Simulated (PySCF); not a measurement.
# C6H12FN: runs on many settings

Which settings matter for C6H12FN (`[H]/N=C(\CCC)CCF`), and how do bad ones show?

The runs use PySCF 2.14.0, with density-fitted response routines of our own; the level of theory stands in each step. All values are computed, except where a source is named. Atoms count from 0, in the outputs and in this text.

## 1. Starting geometry

20 atoms, charge 0, multiplicity 1; geometry from: GFN2-xTB.

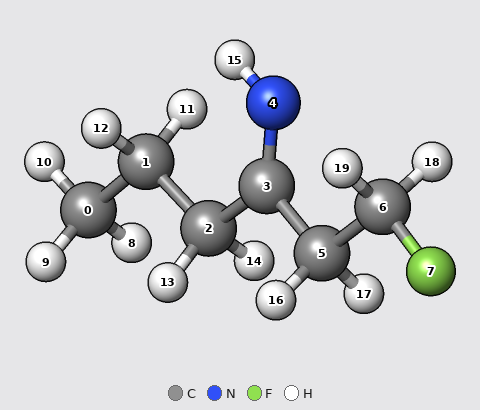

As it starts; carbon grey, nitrogen blue, fluorine green, hydrogen white, atoms numbered.

## 2. TDDFT and polarisability: KT3/6-31G in chloroform

Job settings and geometry (Å):

```
{"job": {"kind": "uv", "xc": "KT3", "basis": "6-31G", "solvent": "chloroform", "nstates": 1, "ntriplets": 0, "tda": true, "grid": 3}, "charge": 0, "multiplicity": 1}
C     -3.178430    -0.029540     0.013354
C     -1.807319     0.068483     0.671032
C     -0.687645    -0.007370    -0.364452
C      0.709363     0.052318     0.213247
N      1.035295     0.244131     1.411823
C      1.804877    -0.145075    -0.799327
C      3.188341    -0.007659    -0.181843
F      4.149932    -0.206900    -1.146010
H     -3.321479     0.782377    -0.696547
H     -3.282105    -0.972601    -0.518921
H     -3.964408     0.028723     0.762230
H     -1.739913     1.014874     1.214072
H     -1.693049    -0.747052     1.390271
H     -0.782001    -0.934007    -0.937290
H     -0.793150     0.818535    -1.074207
H      0.264493     0.369180     2.062492
H      1.708250    -1.138855    -1.244960
H      1.691383     0.583616    -1.606024
H      3.343278     0.992430     0.229637
H      3.349139    -0.754930     0.598385
```

With the program's defaults for keys left out, this is: TDA KT3/6-31G, vertical, IEF-PCM chloroform (non-equilibrium linear response), core orbitals frozen in the response.

Run with:

```console
> OMP_NUM_THREADS=1 python probes_run.py task.json out
```

One launch serves the whole session: the jobs run in the order shown.

What it wrote:

```text
coarse grid: 16104 points
cycle   1  E = -396.1423699047  dE =  7.163e-01  |g| = 8.176e-01  |ddm| = 3.993e+00
cycle   2  E = -395.9043821663  dE =  2.380e-01  |g| = 1.346e+00  |ddm| = 2.509e+00
cycle   3  E = -396.2719181839  dE = -3.675e-01  |g| = 2.467e-01  |ddm| = 1.692e+00
cycle   4  E = -396.2874524425  dE = -1.553e-02  |g| = 5.145e-02  |ddm| = 3.114e-01
cycle   5  E = -396.2878975046  dE = -4.451e-04  |g| = 2.790e-02  |ddm| = 8.384e-02
cycle   6  E = -396.2880684531  dE = -1.709e-04  |g| = 2.632e-03  |ddm| = 3.074e-02
cycle   7  E = -396.2880699561  dE = -1.503e-06  |g| = 1.271e-03  |ddm| = 4.275e-03
final grid: 230568 points
cycle   8  E = -396.1704560291  dE = -1.261e-04  |g| = 1.135e-02  |ddm| = 5.675e-02
cycle   9  E = -396.1704099563  dE =  4.607e-05  |g| = 1.966e-02  |ddm| = 3.091e-02
cycle  10  E = -396.1704771225  dE = -6.717e-05  |g| = 1.817e-03  |ddm| = 2.008e-02
cycle  11  E = -396.1704779221  dE = -7.996e-07  |g| = 3.336e-04  |ddm| = 2.199e-03
cycle  12  E = -396.1704779449  dE = -2.283e-08  |g| = 1.167e-04  |ddm| = 4.172e-04
cycle  13  E = -396.1704779486  dE = -3.636e-09  |g| = 1.161e-05  |ddm| = 1.301e-04
cycle  14  E = -396.1704779486  dE = -3.342e-11  |g| = 5.323e-06  |ddm| = 2.316e-05
converged SCF energy = -396.1704779486

Static polarisability (au): isotropic 81.392, principal 64.649 88.598 90.929

Singlet excitations
state   eV       nm        f      main configurations
  1   5.4492    227.5   0.00372   H->L 0.99
```

It took 25 s on 1 thread of Arm Neoverse N1, shared host; peak memory 0.72 GiB.

The orbitals next to the gap, with their largest atomic shares:

```
orbital     eV                       atoms
 HOMO−3  -7.49   F7 45 %, C5 15 %, C6 11 %
 HOMO−2  -7.40  F7 35 %, N4 17 %, H18 10 %
 HOMO−1  -7.36   N4 36 %, F7 22 %, C3 18 %
   HOMO  -5.67    N4 68 %, C2 11 %, C5 6 %
   LUMO  -0.60            C3 48 %, N4 38 %
 LUMO+1   1.65   C2 11 %, C1 11 %, H14 9 %
 LUMO+2   2.27    C6 20 %, C0 11 %, C5 9 %
```

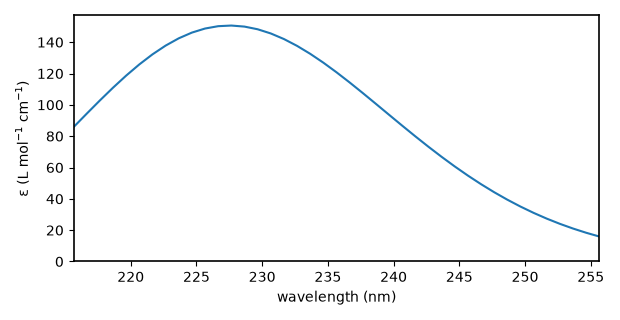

Absorption spectrum: each of the 1 states is a Gaussian band of 0.4 eV half-width at 1/e. Beyond the last state computed it falls off for lack of states.

Ground-state properties from the same run:

```
           property  computed
  dipole moment (D)      4.14
polarisability (Å³)     12.06
 HOMO–LUMO gap (eV)      5.07
      −ε(HOMO) (eV)      5.67
```

## 3. TDDFT and polarisability: PBE0/def2-SVPD in water

Settings changed since step 2:

```diff
@@ -1,2 +1,2 @@
-{"job": {"kind": "uv", "xc": "KT3", "basis": "6-31G", "solvent": "chloroform", "nstates": 1, "ntriplets": 0, "tda": true, "grid": 3}, "charge": 0, "multiplicity": 1}
+{"job": {"kind": "uv", "xc": "PBE0", "basis": "def2-SVPD", "solvent": "water", "nstates": 25, "ntriplets": 5, "tda": true}, "charge": 0, "multiplicity": 1}
 C     -3.178430    -0.029540     0.013354
```

With the program's defaults for keys left out, this is: TDA PBE0/def2-SVPD, vertical, IEF-PCM water (non-equilibrium linear response), core orbitals frozen in the response.

What it wrote:

```text
coarse grid: 16104 points
cycle   1  E = -389.6266380962  dE =  7.097e-01  |g| = 5.708e-01  |ddm| = 6.783e+00
cycle   2  E = -389.5778463998  dE =  4.879e-02  |g| = 7.770e-01  |ddm| = 3.606e+00
cycle   3  E = -389.6956559177  dE = -1.178e-01  |g| = 1.046e-01  |ddm| = 2.620e+00
cycle   4  E = -389.6979308223  dE = -2.275e-03  |g| = 3.756e-02  |ddm| = 2.871e-01
cycle   5  E = -389.6982397265  dE = -3.089e-04  |g| = 1.091e-02  |ddm| = 1.255e-01
cycle   6  E = -389.6982606524  dE = -2.093e-05  |g| = 3.211e-03  |ddm| = 3.234e-02
cycle   7  E = -389.6982626442  dE = -1.992e-06  |g| = 3.392e-04  |ddm| = 7.690e-03
final grid: 154312 points
cycle   8  E = -389.7507725549  dE = -6.545e-05  |g| = 9.681e-03  |ddm| = 2.121e-01
cycle   9  E = -389.7507669111  dE =  5.644e-06  |g| = 1.122e-02  |ddm| = 5.216e-02
cycle  10  E = -389.7507958298  dE = -2.892e-05  |g| = 1.332e-03  |ddm| = 2.564e-02
cycle  11  E = -389.7507961542  dE = -3.244e-07  |g| = 2.722e-04  |ddm| = 2.656e-03
cycle  12  E = -389.7507961661  dE = -1.195e-08  |g| = 1.450e-04  |ddm| = 1.155e-03
cycle  13  E = -389.7507961703  dE = -4.163e-09  |g| = 3.303e-05  |ddm| = 5.735e-04
cycle  14  E = -389.7507961705  dE = -2.135e-10  |g| = 7.005e-06  |ddm| = 7.718e-05
converged SCF energy = -389.7507961705

Static polarisability (au): isotropic 108.401, principal 91.999 114.365 118.840

Singlet excitations
state   eV       nm        f      main configurations
  1   5.6110    221.0   0.00278   H->L 0.98
  2   7.1458    173.5   0.03258   H->L+1 0.94
  3   7.7745    159.5   0.00082   H->L+2 0.91
  4   7.9112    156.7   0.01256   H->L+3 0.74, H->L+4 0.19
  5   7.9619    155.7   0.00029   H-3->L 0.83, H-2->L 0.11
  6   8.1122    152.8   0.02270   H->L+4 0.57, H->L+3 0.17
  7   8.2101    151.0   0.04368   H-2->L 0.78, H-3->L 0.10
  8   8.3817    147.9   0.25055   H-1->L 0.39, H-4->L 0.39
  9   8.4451    146.8   0.00372   H-1->L+1 0.90
 10   8.5179    145.6   0.01299   H-5->L 0.92
 11   8.6293    143.7   0.11045   H-4->L 0.45, H->L+5 0.35, H-1->L 0.11
 12   8.7231    142.1   0.00423   H->L+6 0.87
 13   8.7865    141.1   0.02566   H->L+5 0.48, H-1->L 0.15, H-4->L 0.10
 14   8.8877    139.5   0.00355   H-2->L+1 0.77, H-4->L+2 0.10
 15   8.9214    139.0   0.00056   H-6->L 0.89
 16   9.0153    137.5   0.00637   H-3->L+1 0.80
 17   9.0504    137.0   0.00095   H-4->L+1 0.48, H-2->L+2 0.29
 18   9.0867    136.4   0.03229   H->L+7 0.32, H->L+9 0.28, H->L+8 0.19
 19   9.1395    135.7   0.00275   H-1->L+2 0.83
 20   9.2258    134.4   0.00077   H->L+8 0.57, H->L+7 0.32
 21   9.2311    134.3   0.05934   H-1->L+3 0.73, H-1->L+4 0.14
 22   9.3261    132.9   0.01068   H-3->L+2 0.38, H-5->L+1 0.37
 23   9.4196    131.6   0.03051   H->L+9 0.56, H->L+7 0.18, H->L+8 0.08
 24   9.4653    131.0   0.00078   H-1->L+4 0.71, H-1->L+3 0.12
 25   9.4857    130.7   0.00494   H-2->L+3 0.28, H-4->L+2 0.22, H-4->L+1 0.15

Triplet excitations (Tamm-Dancoff, eV): 4.8183 5.4161 7.0337 7.7113 7.7364
```

Run time: 2 min. Hardware: 1 thread of Arm Neoverse N1, shared host; peak memory 1.2 GiB.

In short: HOMO -7.45 eV, LUMO 0.11 eV; lowest singlet 5.61 eV.

## 4. Nuclear shieldings: LC-wPBE/pcSseg-1

Settings changed since step 3:

```diff
@@ -1,2 +1,2 @@
-{"job": {"kind": "uv", "xc": "PBE0", "basis": "def2-SVPD", "solvent": "water", "nstates": 25, "ntriplets": 5, "tda": true}, "charge": 0, "multiplicity": 1}
+{"job": {"kind": "nmr", "xc": "LC-wPBE", "basis": "pcSseg-1", "pop": true, "scf": {"guess": "sap"}}, "charge": 0, "multiplicity": 1}
 C     -3.178430    -0.029540     0.013354
```

With the program's defaults for keys left out, this is: GIAO LC-wPBE/pcSseg-1 NMR shielding, non-relativistic, gas phase.

What it wrote:

```text
final grid: 154312 points
cycle   1  E = -297.1454334913  dE =  8.076e+01  |g| = 1.548e+01  |ddm| = 8.134e+01
cycle   2  E = -251.9894435773  dE =  4.516e+01  |g| = 1.699e+01  |ddm| = 8.240e+01
cycle   3  E = -344.0045325749  dE = -9.202e+01  |g| = 1.190e+01  |ddm| = 2.656e+01
cycle   4  E = -346.3325376737  dE = -2.328e+00  |g| = 9.326e+00  |ddm| = 3.669e+01
cycle   5  E = -345.1372714904  dE =  1.195e+00  |g| = 8.104e+00  |ddm| = 4.096e+01
cycle   6  E = -373.1406201643  dE = -2.800e+01  |g| = 6.222e+00  |ddm| = 3.520e+01
cycle   7  E = -389.1905940402  dE = -1.605e+01  |g| = 2.456e+00  |ddm| = 1.991e+01
cycle   8  E = -389.9269636467  dE = -7.364e-01  |g| = 9.350e-01  |ddm| = 1.319e+00
cycle   9  E = -390.1356600807  dE = -2.087e-01  |g| = 3.777e-01  |ddm| = 1.096e+00
cycle  10  E = -390.1633261317  dE = -2.767e-02  |g| = 1.883e-01  |ddm| = 4.188e-01
cycle  11  E = -390.1708766572  dE = -7.551e-03  |g| = 7.357e-02  |ddm| = 1.873e-01
cycle  12  E = -390.1722300352  dE = -1.353e-03  |g| = 2.918e-02  |ddm| = 1.128e-01
cycle  13  E = -390.1724602563  dE = -2.302e-04  |g| = 1.196e-02  |ddm| = 5.101e-02
cycle  14  E = -390.1724919467  dE = -3.169e-05  |g| = 1.851e-03  |ddm| = 1.377e-02
cycle  15  E = -390.1724930934  dE = -1.147e-06  |g| = 4.853e-04  |ddm| = 4.380e-03
cycle  16  E = -390.1724931550  dE = -6.158e-08  |g| = 1.559e-04  |ddm| = 9.987e-04
cycle  17  E = -390.1724931632  dE = -8.250e-09  |g| = 4.068e-05  |ddm| = 3.464e-04
cycle  18  E = -390.1724931639  dE = -7.271e-10  |g| = 1.580e-05  |ddm| = 1.140e-04
converged SCF energy = -390.1724931639

GIAO shielding tensors (ppm)
atom      isotropic    diamagn.    paramagn.     s11        s22        s33       span
  0 C      176.179     243.618     -67.439    167.121    170.188    191.228     24.108
  1 C      172.585     249.174     -76.589    168.920    173.295    175.539      6.619
  2 C      148.145     254.779    -106.634    129.104    131.902    183.429     54.325
  3 C        4.237     257.396    -253.159   -109.483    -11.225    133.420    242.903
  4 N      -60.051     326.898    -386.949   -365.612    -73.602    259.062    624.674
  5 C      148.108     249.108    -101.000    126.980    135.546    181.797     54.818
  6 C      105.845     242.236    -136.391     64.811     81.403    171.321    106.510
  7 F      443.398     465.991     -22.593    408.539    455.256    466.401     57.862
  8 H       30.822      28.716       2.105     26.368     28.877     37.220     10.852
  9 H       30.826      28.791       2.035     26.313     28.954     37.212     10.899
 10 H       30.437      26.910       3.528     25.381     27.724     38.207     12.825
 11 H       30.448      33.392      -2.945     25.259     30.243     35.840     10.581
 12 H       30.554      33.332      -2.779     25.518     30.250     35.892     10.374
 13 H       29.821      35.046      -5.225     25.005     30.972     33.484      8.479
 14 H       29.822      34.755      -4.933     25.284     30.800     33.382      8.097
 15 H       21.556      36.985     -15.429     13.501     23.062     28.106     14.605
 16 H       29.183      30.981      -1.797     25.444     30.238     31.868      6.424
 17 H       29.171      31.082      -1.911     25.310     30.461     31.742      6.432
 18 H       26.706      28.479      -1.773     21.916     28.423     29.780      7.864
 19 H       26.590      28.512      -1.921     21.597     28.319     29.854      8.257
```

Wall time 1.9 min (1 thread of Arm Neoverse N1, shared host); peak memory 1 GiB.

Shifts follow as δ = σ(reference) − σ, with reference shieldings (ppm) from runs at the same level and on the same kind of geometry: ¹H TMS 31.78, ¹³C TMS 191.0, ¹⁹F CFCl3 200.5, ¹⁵N NH3 269.6. The references are single molecules in the gas phase, so shifts against H2O, NH3, PH3, H3PO4 or CFCl3 are not on the usual liquid scales and can be off by tens of ppm. Atoms listed in one row are averaged.

```
      atoms                          environment  σ (ppm)  δ (ppm)
         C3              carbon bonded to 2 C, N      4.2    186.8
         C6           carbon bonded to C, F, 2 H    105.8     85.2
         C5            carbon bonded to 2 C, 2 H    148.1     42.9
         C2            carbon bonded to 2 C, 2 H    148.1     42.9
         C1            carbon bonded to 2 C, 2 H    172.6     18.4
         C0              carbon bonded to C, 3 H    176.2     14.8
        H15   hydrogen on a nitrogen bonded to C    21.56    10.22
   H18, H19  hydrogen on a carbon bonded to C, F    26.65     5.13
   H16, H17   hydrogen on a carbon bonded to 2 C    29.18     2.60
   H13, H14   hydrogen on a carbon bonded to 2 C    29.82     1.96
   H11, H12   hydrogen on a carbon bonded to 2 C    30.50     1.28
H8, H9, H10     hydrogen on a carbon bonded to C    30.69     1.09
         N4              nitrogen bonded to C, H    -60.1    329.6
         F7                 fluorine bonded to C    443.4   -242.9
```

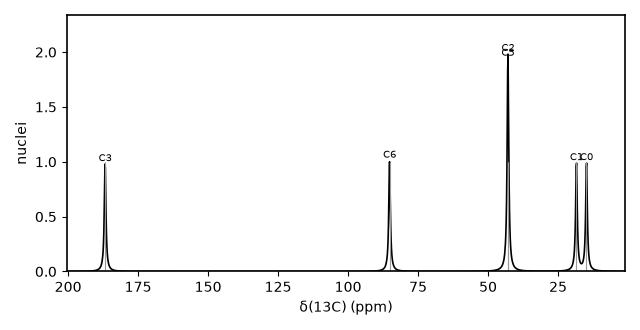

¹³C lines at the computed shifts, without couplings. Lines are broadened to a width of 0.69 ppm (Lorentzian).

Charges from the same density, by scheme (e):

```
atoms  Mulliken    IAO  Hirshfeld  ESP fit
   C0     -0.23  -0.41      -0.12    -0.49
   C1     -0.31  -0.25      -0.07     0.35
   C2     -0.19  -0.30      -0.07    -0.39
   C3     -0.08   0.20       0.11     0.59
   N4     -0.32  -0.47      -0.23    -0.83
   C5     -0.25  -0.30      -0.09    -0.21
   C6      0.20   0.05       0.02     0.27
   F7     -0.33  -0.34      -0.13    -0.30
```

IAO charges:

C0 -0.41; C1 -0.25; C2 -0.30; C3 0.20; N4 -0.47; C5 -0.30; C6 0.05; F7 -0.34; H8 0.14; H9 0.14; H10 0.14; H11 0.13; H12 0.13; H13 0.14; H14 0.15; H15 0.24; H16 0.15; H17 0.15; H18 0.15; H19 0.15

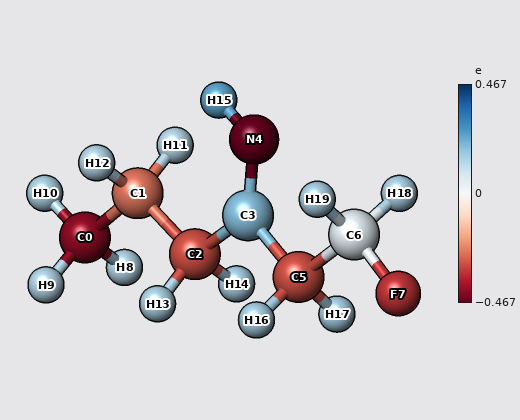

IAO charges, as colours on the atoms.

Mayer bond orders: C0–C1 1.07, C1–C2 1.02, C2–C3 0.96, C3–N4 2.13, C3–C5 0.96, C5–C6 1.06, C6–F7 0.91.

[end of part 1 of 2]
